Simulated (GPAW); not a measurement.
# A Nb chain with two Sn atoms in line: relaxation, then transmission at several levels, part 3 of 3

How well does a Nb chain with two Sn atoms in line conduct once its atoms have relaxed, and how much do cheaper levels lose?

GPAW 26.7.0; GPAW LCAO, PAW setups; relaxation of the junction within the symmetry of its start, lead ends held (the session's first sound run).

So far, transmission at the Fermi level (one spin): step 3 (double-zeta polarised basis, PBE, GPAW) 1.18; step 4 (basis szp(dzp), PBE, GPAW) 1.25; step 5 (basis sz(dzp), PBE, GPAW) 1.26; step 6 (revPBE) 1.16; step 7 (the structure as built: geometry = "as built", PBE, GPAW) 2.51.

### 10. Smearing 0.2: width = 0.2

Smearing helps the SCF of a metal converge, but it blurs occupations at band edges near the Fermi level.

This step: GPAW LCAO, PAW setups; Landauer transmission from Green's functions with principal layers (ASE), zero bias (GPAW 26.7.0).

File run.py:

```python
import json
import numpy as np
from ase import Atoms
from ase.transport.calculators import TransportCalculator
from gpaw import GPAW, FermiDirac
from gpaw.lcao.tools import get_lcao_hamiltonian
from scipy.linalg import eigh

# The junction with lead layers at both ends, along the third cell vector
device = Atoms(
    ['Nb', 'Nb', 'Nb', 'Nb', 'Nb', 'Nb', 'Nb', 'Nb', 'Sn', 'Sn', 'Nb', 'Nb', 'Nb', 'Nb', 'Nb', 'Nb', 'Nb', 'Nb'],
    positions=[
        [4.50000, 4.50000, 1.17500],
        [4.50000, 4.50000, 3.52500],
        [4.50000, 4.50000, 5.87500],
        [4.50000, 4.50000, 8.22500],
        [4.50000, 4.50000, 10.57500],
        [4.50000, 4.50000, 12.92500],
        [4.50000, 4.50000, 15.27500],
        [4.50000, 4.50000, 17.43530],
        [4.50000, 4.50000, 20.20589],
        [4.50000, 4.50000, 22.82931],
        [4.50000, 4.50000, 25.59990],
        [4.50000, 4.50000, 27.76020],
        [4.50000, 4.50000, 30.11020],
        [4.50000, 4.50000, 32.46020],
        [4.50000, 4.50000, 34.81020],
        [4.50000, 4.50000, 37.16020],
        [4.50000, 4.50000, 39.51020],
        [4.50000, 4.50000, 41.86020]],
    cell=[[9.0, 0.0, 0.0], [0.0, 9.0, 0.0], [0.0, 0.0, 43.0352]],
    pbc=True)

# One principal layer of the lead: the first 5 atoms of the device
lead = Atoms(
    ['Nb', 'Nb', 'Nb', 'Nb', 'Nb'],
    positions=[
        [4.50000, 4.50000, 1.17500],
        [4.50000, 4.50000, 3.52500],
        [4.50000, 4.50000, 5.87500],
        [4.50000, 4.50000, 8.22500],
        [4.50000, 4.50000, 10.57500]],
    cell=[[9.0, 0.0, 0.0], [0.0, 9.0, 0.0], [0.0, 0.0, 11.75]],
    pbc=True)

settings = dict(mode='lcao', basis='dzp', xc='PBE', h=0.2,
                occupations=FermiDirac(0.2), maxiter=250,
                mixer=dict(beta=0.1, nmaxold=8, weight=100.0),
                convergence=dict(density=0.0001))
energies = np.arange(-2, 2 + 1e-9, 0.025)
eta = 0.0001
n1, n2 = 1, 1
# k and -k transmit alike, so half of the mesh across the current serves
mesh = [(i, j) for i in range(n1) for j in range(n2) if (i, j) <= (-i % n1, -j % n2)]
weights = np.array([1 if (i, j) == (-i % n1, -j % n2) else 2 for i, j in mesh]) / (n1 * n2)

# [... helper functions left out ...]
fermi_lead = ground_state(lead, (1, 1, 10), 'lead.txt')
fermi_device = ground_state(device, (1, 1, 2), 'device.txt')
# [... loop over the mesh left out, but for ...]
        # Shift the lead onto the potential of the device's first layer
        shift = ((H[:, 0, 0] - H0[:, 0, 0]) / S0[0, 0]).real.mean()
# [...]
kT = 8.617333e-5 * 300
bias = [0.1, 0.2, 0.5, 1.0, 1.5, 2.0]
# [... integrals and printing left out ...]
```

Run with:

```bash
$ OMP_NUM_THREADS=1 OPENBLAS_NUM_THREADS=1 python run.py
```

What it wrote:

```text
basis functions: device 510, principal layer 145
Fermi level: lead -2.3803 eV, device -2.4419 eV; lead shifted by 0.0002 eV
largest coupling past the next layer 3.07e-07 eV, largest misfit of the first layer 0.023 eV
  E-E_F (eV)   T (one spin)  [channel counts left out]
    -2.000    9.8043e-01
    -1.975    9.7598e-01
    -1.950    9.7125e-01
    -1.925    9.6628e-01
    -1.900    9.6109e-01
    -1.875    9.5571e-01
    -1.850    9.5020e-01
    -1.825    9.4457e-01
    -1.800    9.3886e-01
    -1.775    9.3312e-01
    -1.750    9.2739e-01
    -1.725    9.2172e-01
    -1.700    9.1616e-01
    -1.675    9.1078e-01
    -1.650    9.0565e-01
    -1.625    9.0083e-01
[...]
1.825    6.9357e-01
     1.850    7.0136e-01
     1.875    7.0928e-01
     1.900    7.1732e-01
     1.925    7.2546e-01
     1.950    7.3369e-01
     1.975    7.4199e-01
     2.000    7.5036e-01
conductance at 300 K: 1.0012 G0 a cell; thermopower 9.178 uV/K
current from the zero-bias T(E) at 0.1 V: 7.7836 uA
current from the zero-bias T(E) at 0.2 V: 15.726 uA
current from the zero-bias T(E) at 0.5 V: 42.391 uA
current from the zero-bias T(E) at 1.0 V: 98.689 uA
current from the zero-bias T(E) at 1.5 V: 137.67 uA
current from the zero-bias T(E) at 2.0 V: 178.37 uA
```

Run time: 5.9 min. Hardware: 1 thread of Arm Neoverse V1, shared host; peak memory 1.7 GiB.

This step gave:

```
conductance                                    : 1.001 G₀
thermopower                                    : 9.178 μV/K
largest coupling past the next principal layer : 3.07e-7 eV
largest misfit of the first principal layer    : 0.02306 eV
shift that aligns the lead                     : 1.58e-4 eV
transmission at the Fermi level (one spin)     : 0.9923
```

One spin. The transmission, zone mean by energy, zero at the Fermi level:

| energy (eV) | transmission, zone mean |
| --- | --- |
| -2.0000 | 0.980 |
| -1.7500 | 0.927 |
| -1.5000 | 0.649 |
| -1.2500 | 0.409 |
| -1.0000 | 0.414 |
| -0.7500 | 0.549 |
| -0.5000 | 1.64 |
| -0.3750 | 2.34 |
| -0.2500 | 1.71 |
| 0.0000 | 0.992 |
| 0.2500 | 0.859 |
| 0.5000 | 0.925 |
| 0.7500 | 1.24 |
| 1.0000 | 2.14 |
| 1.1250 | 2.53 |
| 1.2500 | 2.07 |
| 1.5000 | 1.03 |
| 1.7500 | 0.671 |
| 2.0000 | 0.750 |

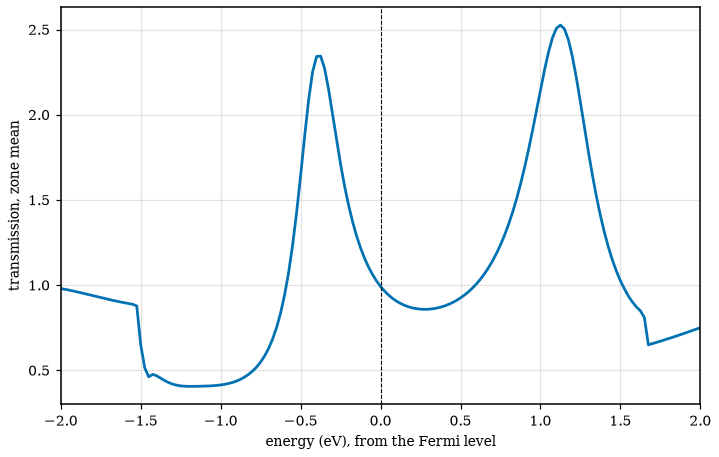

Transmission, zone mean, plotted against energy.

Not self-consistent under bias; the bias window is split evenly. Table of current through one cell, from the zero-bias transmission by bias:

| bias (V) | current through one cell, from the zero-bias transmission (μA) |
| --- | --- |
| 0.100 | 7.78 |
| 0.200 | 15.7 |
| 0.500 | 42.4 |
| 1.000 | 98.7 |
| 1.500 | 138 |
| 2.000 | 178 |

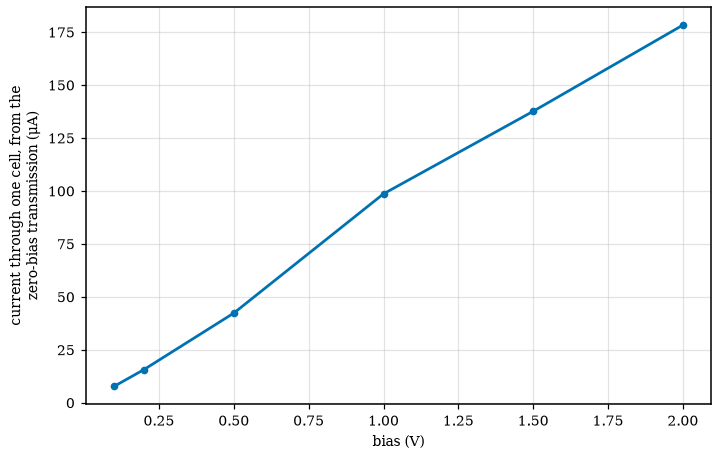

Current through one cell, from the zero-bias transmission against bias.

Transmission of the three most open eigenchannels against energy, zero at the Fermi level:

| energy (eV) | channel 1 | channel 2 | channel 3 |
| --- | --- | --- | --- |
| -2.000 | 0.977 | 0.00172 | 0.00172 |
| -1.800 | 0.934 | 0.00239 | 0.00239 |
| -1.600 | 0.889 | 0.00372 | 0.00372 |
| -1.400 | 0.455 | 0.00624 | 0.00624 |
| -1.200 | 0.383 | 0.0116 | 0.0116 |
| -1.000 | 0.364 | 0.0253 | 0.0253 |
| -0.800 | 0.353 | 0.0717 | 0.0717 |
| -0.600 | 0.355 | 0.294 | 0.294 |
| -0.400 | 0.992 | 0.992 | 0.358 |
| -0.200 | 0.552 | 0.552 | 0.364 |
| 0.000 | 0.377 | 0.308 | 0.308 |
| 0.200 | 0.397 | 0.235 | 0.235 |
| 0.400 | 0.423 | 0.228 | 0.228 |
| 0.600 | 0.450 | 0.279 | 0.279 |
| 0.800 | 0.480 | 0.438 | 0.438 |
| 1.000 | 0.817 | 0.817 | 0.511 |
| 1.200 | 0.898 | 0.898 | 0.545 |
| 1.400 | 0.584 | 0.363 | 0.363 |
| 1.600 | 0.630 | 0.121 | 0.121 |
| 1.800 | 0.686 | 3.7e-6 | 4.1e-8 |
| 2.000 | 0.750 | 9.9e-6 | 3.5e-8 |

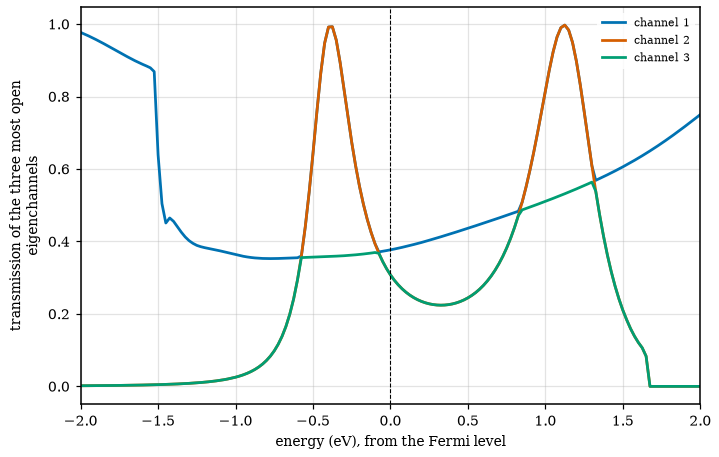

Transmission of the three most open eigenchannels, plotted against energy.

The conductance, 1.00 G₀, lies 16 % below that of the dzp run.

### 11. Summary of results

```yaml
conductance: 1.19 G₀
transmission_at_the_fermi_level_mean_of_the_spins: 1.18
thermopower: 15.0 μV/K
```

**Reading.** In the dzp basis the junction conducts 1.19 G₀ at 300 K, with T = 1.18 a spin at the Fermi level; the sz basis reaches that conductance within 10 %. Relaxation moved atoms by up to 0.19 Å and took the conductance from 2.51 to 1.19 G₀, as a ratio a larger change than the step from dzp to the minimal basis. At the Fermi level the three most open eigenchannels pass 0.40, 0.40 and 0.38. The positive thermopower says that the thermally weighted transmission is larger below the Fermi level, as for hole-like transport. Measured against the first run (dzp), the nearest curve is that of dzp-revPBE (r.m.s. 0.028) and the farthest that of asbuilt (0.87). Over the compared runs wall time goes from 161 s (sz) to 393 s (dzp-revPBE), on a shared host. A change of numerical settings alone (smearing 0.2) gives 1.00 G₀, so the conductance is not converged in them and the ranking of the bases holds for these settings only. The leads kept an estimated spacing and the cell its length, so the junction may be under some tension or compression. The geometry comes from the orbital basis, which tends to overbind, and kept the symmetry of the start, so a structure of lower symmetry may lie lower. The run had no spin polarisation, so a magnetic state, which chains and small molecules with open shells often have, wasn't tested. Spin-orbit coupling is left out, which matters for the heavy atoms here. An evenly spaced straight chain is an idealisation: free chains tend to dimerise, zigzag or, where a band edge lies near the Fermi level, turn magnetic. The currents use the zero-bias T(E) throughout, which holds only while the bias is small against the distance to the nearest feature.

[Logs are printed without paths, hosts, clocks, repeated set-up lines and the standing remarks that a program may print on its own settings, such as how far it seeks lower states.]

[Hosts, paths, dates, database ids (printed as entryN), source tags and the programs' standing remarks are cut or masked in the printed files.]
